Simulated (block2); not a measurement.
**CH2Se (methaneselone): DMRG/STO-6G**

Aim: the energy change on altering one bond length of CH2Se (methaneselone) at DMRG/STO-6G, from 2 runs. 

The calculation is run with block2 0.5.4.

2 further runs of the same task are left out: 2 set aside as unsound or not needed.

### Step 1. Starting point

CH2Se has 4 atoms, charge 0, and is taken as a singlet. As SMILES, `C=[Se]`. The coordinates come from a PBE0-D4/def2-TZVP relaxation.

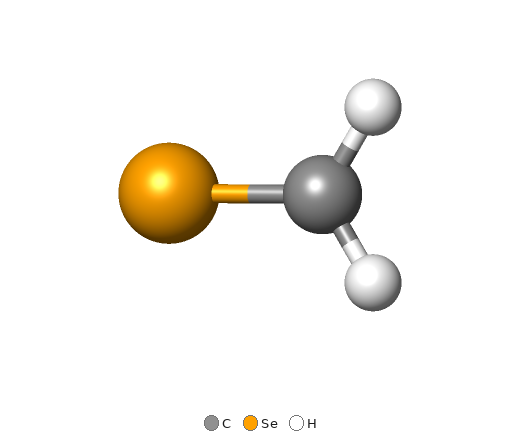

Viewed from a chosen angle; carbon grey, selenium orange, hydrogen white.

### Step 2. The energy at DMRG/STO-6G

make_fcidump.py reads:

```python
from pyscf import ao2mo, cc, dft, gto, mcscf, mp, scf
from pyscf.tools import fcidump

mol = gto.M(atom="""
C     -0.129440    -0.027430    -0.068180
Se     1.384110     0.293380     0.729180
H     -0.586530    -1.013730    -0.053570
H     -0.668140     0.747780    -0.607410
""", basis="sto-6g", charge=0, verbose=4, max_memory=2000)
print("nao: %d" % (mol.nao))
mf = scf.RHF(mol)
mf.conv_tol = 1e-10
mf.max_cycle = 200
mf.kernel()
if not mf.converged:
    mf = mf.newton().run(mf.mo_coeff, mf.mo_occ)
print(f"E(SCF): {mf.e_tot:.10f}")
# single-reference ladder for comparison
ref = mf
pt = mp.MP2(ref, frozen=10).run()
mycc = cc.CCSD(ref, frozen=10)
mycc.max_cycle = 150
mycc.kernel()
print("E(MP2): %.10f" % (pt.e_tot))
if mycc.converged:
    print("E(CCSD): %.10f" % (mycc.e_tot))
    print(f"CCSD(T) total energy: {mycc.e_tot + mycc.ccsd_t():.10f}")
    print("T1: %.4f" % (mycc.get_t1_diagnostic()))
# a few density functionals on the same geometry and basis
ks = dft.RKS(mol, xc="revpbe").set(conv_tol=1e-9, verbose=3).run()
if ks.converged:
    print("E(revPBE): %.8f" % (ks.e_tot))
ks = dft.RKS(mol, xc="pbe0").set(conv_tol=1e-9, verbose=3).run()
if ks.converged:
    print(f"E(PBE0): {ks.e_tot:.8f}")
ks = dft.RKS(mol, xc="tpssh").set(conv_tol=1e-9, verbose=3).run()
if ks.converged:
    print(f"E(TPSSh): {ks.e_tot:.8f}")
ks = dft.RKS(mol, xc="b3lyp").set(conv_tol=1e-9, verbose=3).run()
if ks.converged:
    print(f"E(B3LYP): {ks.e_tot:.8f}")
ks = dft.RKS(mol, xc="m062x").set(conv_tol=1e-9, verbose=3).run()
if ks.converged:
    print(f"E(M06-2X): {ks.e_tot:.8f}")
# rotate to MP2 natural orbitals
occ_no, mo = mcscf.addons.make_natural_orbitals(mp.MP2(mf, frozen=10).run())
mf.mo_coeff = mo
# FCIDUMP for the DMRG program
cas = mcscf.CASCI(mf, 15, 22)
h1, ecore = cas.get_h1eff()
fcidump.from_integrals("FCIDUMP", h1, cas.get_h2eff(), 15, 22, nuc=ecore, ms=0)
# exact diagonalisation in the same space
ci = mcscf.CASCI(mf, 15, (11, 11))
ci.fix_spin_(ss=0)
ci.fcisolver.conv_tol = 1e-10
ci.fcisolver.max_cycle = 200
ci.kernel()
print("E(FCI): %.10f" % (ci.e_tot))
```

input.conf reads:

```
sym c1
orbitals FCIDUMP
nelec 22
spin 0
irrep 1
occ 2 2 2 2 2 2 2 2 2 2 2 0 0 0 0
cbias 0.2
schedule
0 50 1E-09 1E-04
4 75 1E-09 1E-04
6 100 1E-09 1E-05
10 100 1E-10 0.0
end
maxiter 16
sweep_tol 1E-06
gaopt default
mem 1g
num_thrds 1
prefix ./tmp
outputlevel 1
onepdm
```

On the command line:

```
python make_fcidump.py && block2main input.conf
```

The log of the run:

```text
$ python make_fcidump.py

[INPUT] verbose = 4
[INPUT] num. atoms = 4
[INPUT] num. electrons = 42
[INPUT] charge = 0
[INPUT] spin (= nelec alpha-beta = 2S) = 0
[INPUT] symmetry False subgroup None
[INPUT] Mole.unit = angstrom
[INPUT] Symbol           X                Y                Z      unit          X                Y                Z       unit  Magmom
[INPUT]  1 C     -0.129440000000  -0.027430000000  -0.068180000000 AA   -0.244606149564  -0.051835187597  -0.128841527173 Bohr   0.0
[INPUT]  2 Se     1.384110000000   0.293380000000   0.729180000000 AA    2.615588826272   0.554407850425   1.377950495510 Bohr   0.0
[INPUT]  3 H     -0.586530000000  -1.013730000000  -0.053570000000 AA   -1.108381063841  -1.915672064255  -0.101232628493 Bohr   0.0
[INPUT]  4 H     -0.668140000000   0.747780000000  -0.607410000000 AA   -1.262601612867   1.413099401427  -1.147838545322 Bohr   0.0

nuclear repulsion = 82.5950507728859
number of shells = 13
number of NR pGTOs = 150
number of NR cGTOs = 25
basis = sto-6g
ecp = {}
CPU time:         0.43
nao: 25

******** <class 'pyscf.scf.hf.RHF'> ********
method = RHF
initial guess = minao
damping factor = 0
level_shift factor = 0
DIIS = <class 'pyscf.scf.diis.CDIIS'>
diis_start_cycle = 1
diis_space = 8
diis_damp = 0
SCF conv_tol = 1e-10
SCF conv_tol_grad = None
SCF max_cycles = 200
direct_scf = True
direct_scf_tol = 1e-13
chkfile to save SCF result = tmp9xood01w
max_memory 2000 MB (current use 108 MB)
[... 23 lines left out ...]
converged SCF energy = -2426.56311111047
[... 23 lines left out ...]
Init t2, MP2 energy = -2426.66903290311  E_corr(MP2) -0.105921792648328
[... 11 lines left out ...]
CCSD converged
[... 4 lines left out ...]
CCSD(T) total energy: -2426.6940836625
[... 10 lines left out ...]
converged SCF energy = -2428.02698638547
[... 10 lines left out ...]
converged SCF energy = -2427.96285736836
[... 10 lines left out ...]
converged SCF energy = -2428.26155557504
[... 10 lines left out ...]
converged SCF energy = -2428.22208975733
[... 10 lines left out ...]
converged SCF energy = -2428.17891583003
[... 15 lines left out ...]
sorting_mo_energy = False
[... 15 lines left out ...]
CASCI converged
[... 38 lines left out ...]
integral sym error =            0
[... 39 lines left out ...]
Sweep =    8 | Direction =  forward | Bond dimension =  100 | Noise =  1.00e-05 | Dav threshold =  1.00e-09
Time elapsed =      7.000 | E =   -2426.6948879009 | DE = -6.70e-07 | DW = 2.05013e-06

Sweep =    9 | Direction = backward | Bond dimension =  100 | Noise =  1.00e-05 | Dav threshold =  1.00e-09
Time elapsed =      8.245 | E =   -2426.6948885157 | DE = -6.15e-07 | DW = 1.91001e-06

Sweep =   10 | Direction =  forward | Bond dimension =  100 | Noise =  0.00e+00 | Dav threshold =  1.00e-10
Time elapsed =      9.571 | E =   -2426.6948886389 | DE = -1.23e-07 | DW = 1.71369e-06

Final canonical form =  LLLLLLLLLLLLLLC 13
DMRG Energy = -2426.694888638864541
npdm string = ['(C+D)0']

Build NPDM MPO | Nsites =    15 | Nmaxops =  2 | SymbolFree = T | Cutoff = 0.00e+00
 Site =     0 /    15 .. L =        4 R =        1 M =            0 Tmid = 0.000 T = 0.000
 Site =     1 /    15 .. L =        4 R =       29 M =           29 Tmid = 0.000 T = 0.000
 Site =     2 /    15 .. L =        4 R =       27 M =           27 Tmid = 0.000 T = 0.000
 Site =     3 /    15 .. L =        4 R =       25 M =           25 Tmid = 0.000 T = 0.000
 Site =     4 /    15 .. L =        4 R =       23 M =           23 Tmid = 0.000 T = 0.000
 Site =     5 /    15 .. L =        4 R =       21 M =           21 Tmid = 0.000 T = 0.000
 Site =     6 /    15 .. L =        4 R =       19 M =           19 Tmid = 0.000 T = 0.000
 Site =     7 /    15 .. L =        4 R =       17 M =           17 Tmid = 0.000 T = 0.000
 Site =     8 /    15 .. L =        4 R =       15 M =           15 Tmid = 0.000 T = 0.000
 Site =     9 /    15 .. L =        4 R =       13 M =           13 Tmid = 0.000 T = 0.000
 Site =    10 /    15 .. L =        4 R =       11 M =           11 Tmid = 0.000 T = 0.000
 Site =    11 /    15 .. L =        4 R =        9 M =            9 Tmid = 0.000 T = 0.000
 Site =    12 /    15 .. L =        4 R =        7 M =            7 Tmid = 0.000 T = 0.000
 Site =    13 /    15 .. L =        4 R =        5 M =            5 Tmid = 0.000 T = 0.000
 Site =    14 /    15 .. L =        1 R =        4 M =            4 Tmid = 0.000 T = 0.000
Ttotal =      0.000

Expectation | Direction = backward | BRA bond dimension =  100 | KET bond dimension =  100
Time elapsed =      0.106
NPDM Sorting | Nsites =    15 | Nmaxops =  2 | DotSite = 2 | SymbolFree = T | Compressed = T | LowMem = F | Mem = 1.76 KB
Ttotal =      0.000

DMRG OCC =   2.000 2.000 2.000 2.000 2.000 1.997 1.996 1.979 1.976 1.968 1.835 0.168 0.034 0.023 0.025
```

Run time: 1.7 min. Hardware: 1 thread of Arm Neoverse V2, shared host; peak memory 0.53 GiB.

### Step 3. The distorted shape: the energy at DMRG/STO-6G

make_fcidump.py reads:

```python
from pyscf import ao2mo, cc, dft, gto, mcscf, mp, scf
from pyscf.tools import fcidump

mol = gto.M(atom="""
C     -0.060894     0.120477    -0.070371
Se     1.452656     0.441287     0.726989
H     -0.586530    -1.013730    -0.053570
H     -0.599594     0.895687    -0.609601
""", basis="sto-6g", charge=0, verbose=4)
print("basis functions = %d" % (mol.nao))
mf = scf.RHF(mol)
mf.conv_tol = 1e-10
mf.max_cycle = 200
mf.kernel()
if not mf.converged:
    mf = mf.newton().run(mf.mo_coeff, mf.mo_occ)
print(f"E(HF) = {mf.e_tot:.10f}")
ref = mf
pt = mp.MP2(ref, frozen=10).run()
mycc = cc.CCSD(ref, frozen=10)
mycc.max_cycle = 150
mycc.kernel()
print(f"E(MP2) = {pt.e_tot:.10f}")
if mycc.converged:
    print(f"E(CCSD) = {mycc.e_tot:.10f}")
    print("E(CCSD(T)) = %.10f" % (mycc.e_tot + mycc.ccsd_t()))
    print("T1 diagnostic = %.4f" % (mycc.get_t1_diagnostic()))
ks = dft.RKS(mol, xc="revpbe").set(conv_tol=1e-9, verbose=3).run()
if ks.converged:
    print("E(revPBE) = %.8f" % (ks.e_tot))
ks = dft.RKS(mol, xc="pbe0").set(conv_tol=1e-9, verbose=3).run()
if ks.converged:
    print(f"E(PBE0) = {ks.e_tot:.8f}")
ks = dft.RKS(mol, xc="tpssh").set(conv_tol=1e-9, verbose=3).run()
if ks.converged:
    print(f"E(TPSSh) = {ks.e_tot:.8f}")
ks = dft.RKS(mol, xc="b3lyp").set(conv_tol=1e-9, verbose=3).run()
if ks.converged:
    print(f"E(B3LYP) = {ks.e_tot:.8f}")
ks = dft.RKS(mol, xc="m062x").set(conv_tol=1e-9, verbose=3).run()
if ks.converged:
    print("E(M06-2X) = %.8f" % (ks.e_tot))
occ_no, mo = mcscf.addons.make_natural_orbitals(mp.MP2(mf, frozen=10).run())
mf.mo_coeff = mo
cas = mcscf.CASCI(mf, 15, 22)
h1, ecore = cas.get_h1eff()
fcidump.from_integrals("FCIDUMP", h1, cas.get_h2eff(), 15, 22, nuc=ecore, ms=0)
ci = mcscf.CASCI(mf, 15, (11, 11))
ci.fix_spin_(ss=0)
ci.fcisolver.conv_tol = 1e-10
ci.fcisolver.max_cycle = 200
ci.kernel()
print(f"exact diagonalisation = {ci.e_tot:.10f}")
```

input.conf reads:

```
sym c1
orbitals FCIDUMP
nelec 22
spin 0
irrep 1
occ 2 2 2 2 2 2 2 2 2 2 2 0 0 0 0
cbias 0.2
schedule
0 150 1E-07 1E-04
4 225 1E-07 1E-04
6 300 1E-07 1E-05
10 300 1E-08 0.0
end
maxiter 16
sweep_tol 1E-06
fiedler
mem 1g
num_thrds 1
prefix ./tmp
outputlevel 1
```

On the command line:

```
python make_fcidump.py && block2main input.conf
```

The log of the run:

```text
$ python make_fcidump.py

[INPUT] verbose = 4
[INPUT] num. atoms = 4
[INPUT] num. electrons = 42
[INPUT] charge = 0
[INPUT] spin (= nelec alpha-beta = 2S) = 0
[INPUT] symmetry False subgroup None
[INPUT] Mole.unit = angstrom
[INPUT] Symbol           X                Y                Z      unit          X                Y                Z       unit  Magmom
[INPUT]  1 C     -0.060894000000   0.120477000000  -0.070371000000 AA   -0.115072982629   0.227668534309  -0.132981917112 Bohr   0.0
[INPUT]  2 Se     1.452656000000   0.441287000000   0.726989000000 AA    2.745121993206   0.833911572331   1.373810105571 Bohr   0.0
[INPUT]  3 H     -0.586530000000  -1.013730000000  -0.053570000000 AA   -1.108381063841  -1.915672064255  -0.101232628493 Bohr   0.0
[INPUT]  4 H     -0.599594000000   0.895687000000  -0.609601000000 AA   -1.133068445932   1.692603123333  -1.151978935261 Bohr   0.0

nuclear repulsion = 81.828014588374
number of shells = 13
number of NR pGTOs = 150
number of NR cGTOs = 25
basis = sto-6g
ecp = {}
CPU time:         0.41
basis functions = 25

******** <class 'pyscf.scf.hf.RHF'> ********
method = RHF
initial guess = minao
damping factor = 0
level_shift factor = 0
DIIS = <class 'pyscf.scf.diis.CDIIS'>
diis_start_cycle = 1
diis_space = 8
diis_damp = 0
SCF conv_tol = 1e-10
SCF conv_tol_grad = None
SCF max_cycles = 200
direct_scf = True
direct_scf_tol = 1e-13
chkfile to save SCF result = tmp95y9wl31
max_memory 1800 MB (current use 108 MB)
[... 23 lines left out ...]
converged SCF energy = -2426.54522433564
[... 23 lines left out ...]
Init t2, MP2 energy = -2426.65645387383  E_corr(MP2) -0.111229538184124
[... 10 lines left out ...]
CCSD converged
[... 15 lines left out ...]
converged SCF energy = -2428.01667932313
[... 10 lines left out ...]
converged SCF energy = -2427.9494824434
[... 10 lines left out ...]
converged SCF energy = -2428.24914865476
[... 10 lines left out ...]
converged SCF energy = -2428.20970995411
[... 10 lines left out ...]
converged SCF energy = -2428.16481825387
[... 15 lines left out ...]
sorting_mo_energy = False
[... 15 lines left out ...]
CASCI converged
[... 37 lines left out ...]
integral sym error =            0
[... 10 lines left out ...]
build identity mpo 0.11525158397853374
memory usage =  179 MB
para mpo finished 0.11581362498691306
env init finished 0.5885449629859067

Sweep =    0 | Direction =  forward | Bond dimension =  150 | Noise =  1.00e-04 | Dav threshold =  1.00e-07
Time elapsed =      5.148 | E =   -2426.6782777176 | DW = 6.43144e-08

Sweep =    1 | Direction = backward | Bond dimension =  150 | Noise =  1.00e-04 | Dav threshold =  1.00e-07
Time elapsed =      9.128 | E =   -2426.6842311900 | DE = -5.95e-03 | DW = 5.71497e-07

Sweep =    2 | Direction =  forward | Bond dimension =  150 | Noise =  1.00e-04 | Dav threshold =  1.00e-07
Time elapsed =     11.037 | E =   -2426.6842312237 | DE = -3.37e-08 | DW = 8.74999e-07

Sweep =    3 | Direction = backward | Bond dimension =  150 | Noise =  1.00e-04 | Dav threshold =  1.00e-07
Time elapsed =     13.153 | E =   -2426.6842314311 | DE = -2.07e-07 | DW = 5.66172e-07

Sweep =    4 | Direction =  forward | Bond dimension =  225 | Noise =  1.00e-04 | Dav threshold =  1.00e-07
Time elapsed =     16.199 | E =   -2426.6842314733 | DE = -4.22e-08 | DW = 9.86539e-08

Sweep =    5 | Direction = backward | Bond dimension =  225 | Noise =  1.00e-04 | Dav threshold =  1.00e-07
Time elapsed =     20.045 | E =   -2426.6842316823 | DE = -2.09e-07 | DW = 6.22590e-08

Sweep =    6 | Direction =  forward | Bond dimension =  300 | Noise =  1.00e-05 | Dav threshold =  1.00e-07
Time elapsed =     25.484 | E =   -2426.6842317320 | DE = -4.97e-08 | DW = 4.18283e-09

Sweep =    7 | Direction = backward | Bond dimension =  300 | Noise =  1.00e-05 | Dav threshold =  1.00e-07
Time elapsed =     31.456 | E =   -2426.6842317374 | DE = -5.34e-09 | DW = 1.49965e-09

Sweep =    8 | Direction =  forward | Bond dimension =  300 | Noise =  1.00e-05 | Dav threshold =  1.00e-07
Time elapsed =     36.696 | E =   -2426.6842317300 | DE = 7.35e-09 | DW = 3.52681e-09

Sweep =    9 | Direction = backward | Bond dimension =  300 | Noise =  1.00e-05 | Dav threshold =  1.00e-07
Time elapsed =     41.976 | E =   -2426.6842317209 | DE = 9.13e-09 | DW = 1.20882e-09

Sweep =   10 | Direction =  forward | Bond dimension =  300 | Noise =  0.00e+00 | Dav threshold =  1.00e-08
Time elapsed =     48.571 | E =   -2426.6842317500 | DE = -2.91e-08 | DW = 4.94498e-10

Final canonical form =  LLLLLLLLLLLLLLC 13
DMRG Energy = -2426.684231749974515
```

It took 2.5 min on 1 thread of Arm Neoverse V2, shared host; peak memory 0.53 GiB.

### Step 4. Results

Level: DMRG/STO-6G, 10 core orbitals frozen.

```
                                                         quantity           value
                                 run 1, DMRG/STO-6G: total energy  -2426.69489 Eh
               run 1, DMRG/STO-6G: T1 diagnostic of the CCSD step           0.012
                                    distorted shape: total energy  -2426.68423 Eh
                  distorted shape: T1 diagnostic of the CCSD step           0.013
energy change with the C1–H3 bond stretched from 1.087 to 1.250 Å        0.290 eV
```

What this shows: With the C1–H3 bond stretched from 1.087 to 1.250 Å the energy rises by 0.29 eV (6.7 kcal/mol). The first shape isn't relaxed at this level, so the change isn't measured from a minimum. The minimal basis adds a large error of its own.
